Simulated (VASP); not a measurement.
## Run report: KI, single-point calculation

KI (2 atoms in the cell), computed with DFT, plane waves, PAW, settings varied from a PBE run (VASP 6.6.1).

The structure was built on a prototype by a generator. The geometry comes from this level: r2SCAN (a point of a series of strains).

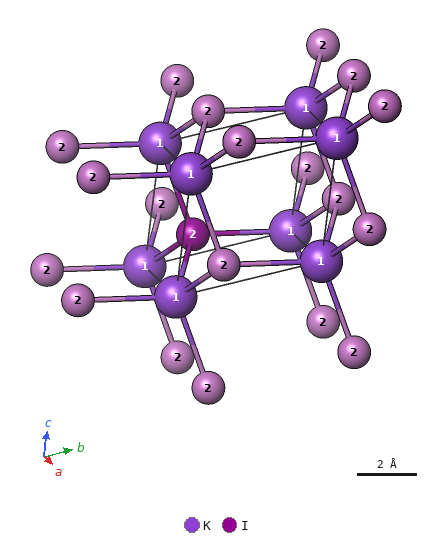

*The structure as given in the input (ball-and-stick view of the cell of the calculation, seen slightly off an axis; neighbours outside the cell are drawn fainter; atoms are numbered from 1 in the order of the input). An atom can appear more than once, as a periodic image.*

### INCAR
```
EDIFF = 1.00e-07
PREC = Accurate
IBRION = -1
ISIF = 2
NBANDS = 15
NSW = 0
LASPH = .TRUE.
LCHARG = .FALSE.
LWAVE = .FALSE.
LREAL = .FALSE.
METAGGA = MS2
ENCUT = 500
ISMEAR = -1
SIGMA = 0.1
NELM = 71
```

### KPOINTS
```
KPOINTS created by Atomic Simulation Environment
0
Gamma
6 6 6
0 0 0
```

### POSCAR
```
K  I
 1.0000000000000000
    -0.0132196470000000    3.9526744507000000    3.9526744507000000
     3.9526744507000000   -0.0132196470000000    3.9526744507000000
     3.9526744507000000    3.9526744507000000   -0.0132196470000000
 K   I
   1   1
Cartesian
 -0.0013317010789686 -0.0013317010789686 -0.0013317010789686
  1.9743640146789687  1.9743640146789687  1.9743640146789687
```

Hardware: 1 CPU thread, shared host.

Launched with:
```bash
mpirun -np 1 vasp_std
```

### OSZICAR
```
N       E                     dE             d eps       ncg     rms          rms(c)
DAV:   1     0.794465463664E+02    0.79447E+02   -0.54569E+03   960   0.782E+02
DAV:   2    -0.479732955011E+01   -0.84244E+02   -0.78688E+02  1221   0.195E+02
DAV:   3    -0.115119412981E+02   -0.67146E+01   -0.65955E+01  1608   0.489E+01
DAV:   4    -0.118003377978E+02   -0.28840E+00   -0.28740E+00  1103   0.936E+00
DAV:   5    -0.118083354335E+02   -0.79976E-02   -0.79905E-02  1457   0.155E+00    0.671E+00
DAV:   6    -0.635233346393E+01    0.54560E+01   -0.19897E+01  1100   0.232E+01    0.433E+00
DAV:   7    -0.601995935995E+01    0.33237E+00   -0.14106E+00  1065   0.111E+01    0.265E+00
DAV:   8    -0.606276314292E+01   -0.42804E-01   -0.10544E-01  1264   0.302E+00    0.172E+00
DAV:   9    -0.615438589709E+01   -0.91623E-01   -0.25280E-01  1489   0.419E+00    0.142E+00
DAV:  10    -0.617493918974E+01   -0.20553E-01   -0.17340E-02  1454   0.131E+00    0.801E-01
DAV:  11    -0.618266059360E+01   -0.77214E-02   -0.20997E-02  1454   0.149E+00    0.257E-01
DAV:  12    -0.618234582065E+01    0.31477E-03   -0.15640E-03  1482   0.320E-01    0.236E-01
DAV:  13    -0.618250397708E+01   -0.15816E-03   -0.10850E-04  1570   0.103E-01    0.185E-01
DAV:  14    -0.618279951046E+01   -0.29553E-03   -0.40883E-04   967   0.174E-01    0.162E-01
DAV:  15    -0.618284027177E+01   -0.40761E-04   -0.75425E-05  1383   0.985E-02    0.978E-02
DAV:  16    -0.618287437045E+01   -0.34099E-04   -0.93223E-05  1300   0.104E-01    0.432E-02
DAV:  17    -0.618288073150E+01   -0.63610E-05   -0.28725E-06  1310   0.202E-02    0.270E-02
DAV:  18    -0.618288948640E+01   -0.87549E-05   -0.56004E-06  1440   0.234E-02    0.163E-02
DAV:  19    -0.618289063557E+01   -0.11492E-05   -0.15530E-06  1594   0.149E-02    0.110E-02
DAV:  20    -0.618288980708E+01    0.82849E-06   -0.51149E-06  1191   0.243E-02    0.139E-03
DAV:  21    -0.618288982451E+01   -0.17425E-07   -0.21694E-07  1496   0.353E-03
   1 F= -.61828898E+01 E0= -.61828898E+01  d E =-.240787E-09
```

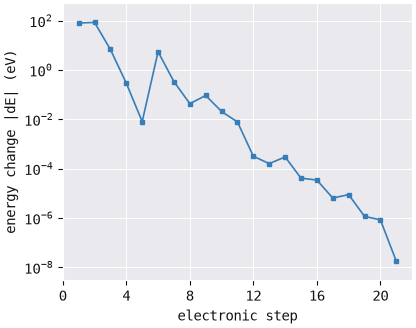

*Convergence of the self-consistent field: energy change |dE| against the electronic step.*

It takes 21 electronic steps. The density is held fixed in the first few steps, and dE rises again when its update begins.

### Parts of OUTCAR
```
k-points           NKPTS =     32   k-points in BZ     NKDIM =     32   number of bands    NBANDS=     15

   NELECT =      16.0000    total number of electrons

   dimension x,y,z NGX =    42 NGY =   42 NGZ =   42
   dimension x,y,z NGXF=    84 NGYF=   84 NGZF=   84

  energy-cutoff  :      500.00
  volume of cell :      124.13
      direct lattice vectors                 reciprocal lattice vectors
    -0.013219647  3.952674451  3.952674451    -0.125863794  0.126286156  0.126286156
     3.952674451 -0.013219647  3.952674451     0.126286156 -0.125863794  0.126286156
     3.952674451  3.952674451 -0.013219647     0.126286156  0.126286156 -0.125863794

 k-points in reciprocal lattice and weights: KPOINTS created by Atomic Simulation Env
   0.00000000  0.00000000  0.00000000       0.005
   0.16666667  0.00000000  0.00000000       0.028
   0.33333333  0.00000000  0.00000000       0.028
   0.50000000  0.00000000  0.00000000       0.014
   0.16666667  0.16666667  0.00000000       0.028
   0.33333333  0.16666667  0.00000000       0.056
   0.50000000  0.16666667  0.00000000       0.056
  -0.33333333  0.16666667  0.00000000       0.056
  -0.16666667  0.16666667  0.00000000       0.028
   0.33333333  0.33333333 -0.00000000       0.028
   0.50000000  0.33333333 -0.00000000       0.056
  -0.33333333  0.33333333  0.00000000       0.028
   0.50000000  0.50000000  0.00000000       0.014
   0.16666667  0.16666667  0.16666667       0.009
   0.33333333  0.16666667  0.16666667       0.028
   0.50000000  0.16666667  0.16666667       0.028
  -0.33333333  0.16666667  0.16666667       0.028
  -0.16666667  0.16666667  0.16666667       0.028
   0.33333333  0.33333333  0.16666667       0.028
   0.50000000  0.33333333  0.16666667       0.056
  -0.33333333  0.33333333  0.16666667       0.056
  -0.16666667  0.33333333  0.16666667       0.056
   0.50000000  0.50000000  0.16666667       0.028
  -0.33333333  0.50000000  0.16666667       0.056
  -0.16666667  0.50000000  0.16666667       0.028
  -0.33333333 -0.33333333  0.16666667       0.028
   0.33333333  0.33333333  0.33333333       0.009
   0.50000000  0.33333333  0.33333333       0.028
  -0.33333333  0.33333333  0.33333333       0.028
   0.50000000  0.50000000  0.33333333       0.028
  -0.33333333  0.50000000  0.33333333       0.028
   0.50000000  0.50000000  0.50000000       0.005

 E-fermi :  -0.0194

 k-point     1 :       0.0000    0.0000    0.0000
  band No.  band energies     occupation
      1     -32.2345      2.00000
      2     -14.6222      2.00000
      3     -14.6217      2.00000
      4     -14.6217      2.00000
      5     -12.4939      2.00000
      6      -2.4328      2.00000
      7      -2.4328      2.00000
      8      -2.4267      2.00000
      9       2.0709      0.00000
     10       5.7980      0.00000
     11       5.7980      0.00000
     12       6.3166      0.00000
     13       6.3166      0.00000
     14       6.3466      0.00000
     15       7.4403      0.00000

 k-point     2 :       0.1667    0.0000    0.0000
  band No.  band energies     occupation
      1     -32.2344      2.00000
      2     -14.6363      2.00000
      3     -14.6229      2.00000
      4     -14.6224      2.00000
      5     -12.4681      2.00000
      6      -2.5602      2.00000
      7      -2.4341      2.00000
      8      -2.4293      2.00000
      9       2.4591      0.00000
     10       5.5140      0.00000
     11       5.5274      0.00000
     12       5.9054      0.00000
     13       6.6478      0.00000
     14       6.6777      0.00000
     15       6.9067      0.00000

 k-point     3 :       0.3333    0.0000    0.0000
  band No.  band energies     occupation
      1     -32.2342      2.00000
      2     -14.6644      2.00000
      3     -14.6244      2.00000
      4     -14.6239      2.00000
      5     -12.4175      2.00000
      6      -2.7770      2.00000
      7      -2.4372      2.00000
      8      -2.4335      2.00000
      9       3.2781      0.00000
     10       5.0612      0.00000
     11       5.2937      0.00000
     12       5.3207      0.00000
     13       6.7685      0.00000
     14       6.8111      0.00000
     15       6.8418      0.00000

 k-point     4 :       0.5000    0.0000    0.0000
  band No.  band energies     occupation
      1     -32.2341      2.00000
      2     -14.6780      2.00000
      3     -14.6251      2.00000
      4     -14.6246      2.00000
      5     -12.3927      2.00000
      6      -2.8707      2.00000
      7      -2.4390      2.00000
      8      -2.4358      2.00000
      9       3.8334      0.00000
     10       4.4749      0.00000
     11       5.2403      0.00000
     12       5.2738      0.00000
     13       6.8029      0.00000
     14       6.8240      0.00000
     15       7.4265      0.00000

 k-point     5 :       0.1667    0.1667    0.0000
  band No.  band energies     occupation
      1     -32.2344      2.00000
      2     -14.6397      2.00000
      3     -14.6238      2.00000
      4     -14.6235      2.00000
      5     -12.4595      2.00000
      6      -2.5735      2.00000
      7      -2.4479      2.00000
      8      -2.4436      2.00000
      9       2.5832      0.00000
     10       4.9674      0.00000
     11       6.0158      0.00000
     12       6.0229      0.00000
     13       6.5427      0.00000
     14       6.5662      0.00000
     15       7.3880      0.00000

 [... the levels of 26 k-points are left out ...]

 k-point    32 :       0.5000    0.5000    0.5000
  band No.  band energies     occupation
      1     -32.2341      2.00000
      2     -14.6788      2.00000
      3     -14.6248      2.00000
      4     -14.6248      2.00000
      5     -12.3918      2.00000
      6      -2.8687      2.00000
      7      -2.4415      2.00000
      8      -2.4415      2.00000
      9       3.8338      0.00000
     10       4.4829      0.00000
     11       5.2465      0.00000
     12       5.2465      0.00000
     13       6.8208      0.00000
     14       6.8208      0.00000
     15       7.4589      0.00000

  Total        0.0560597      0.0560597      0.0560597      0.0120441      0.0120441      0.0120441
  in kB        0.7235768      0.7235768      0.7235768      0.1554564      0.1554564      0.1554564
  external PRESSURE =       0.7235768 kB  Pullay stress =       0.0000000 kB

 POSITION                                       TOTAL-FORCE (eV/Angst)
 -----------------------------------------------------------------------------------
      7.89080      7.89080      7.89080        -0.004624     -0.004624     -0.004624
      1.97436      1.97436      1.97436         0.004624      0.004624      0.004624
 -----------------------------------------------------------------------------------
    total drift:                                0.000036      0.000036      0.000036

  FREE ENERGIE OF THE ION-ELECTRON SYSTEM (eV)
  ---------------------------------------------------
  free  energy   TOTEN  =        -6.1828898245 eV

  energy  without entropy=       -6.1828898243  energy(sigma->0) =       -6.18288982
```

### Results in brief

| quantity | value |
| --- | --- |
| outcome | converged |
| space group (tolerance 0.01 Å) | R3m (160) |
| electrons treated | 16 |
| free energy | −6.1829 eV |
| Fermi energy | −0.019 eV |
| band gap | 4.50 eV |
| pressure | 0.07 GPa |
| largest force (length of the vector) | 0.008 eV/Å |
| wall time | 4.4 min |
| peak memory | 0.3 GiB |

Settings chosen away from the usual ones: METAGGA = MS2; GGA = null; ENCUT = 500; ISMEAR = -1; SIGMA = 0.1; NELM = 71.

Hardware used: one MPI rank of Intel Xeon Platinum 8488C. The machine was shared with other jobs.
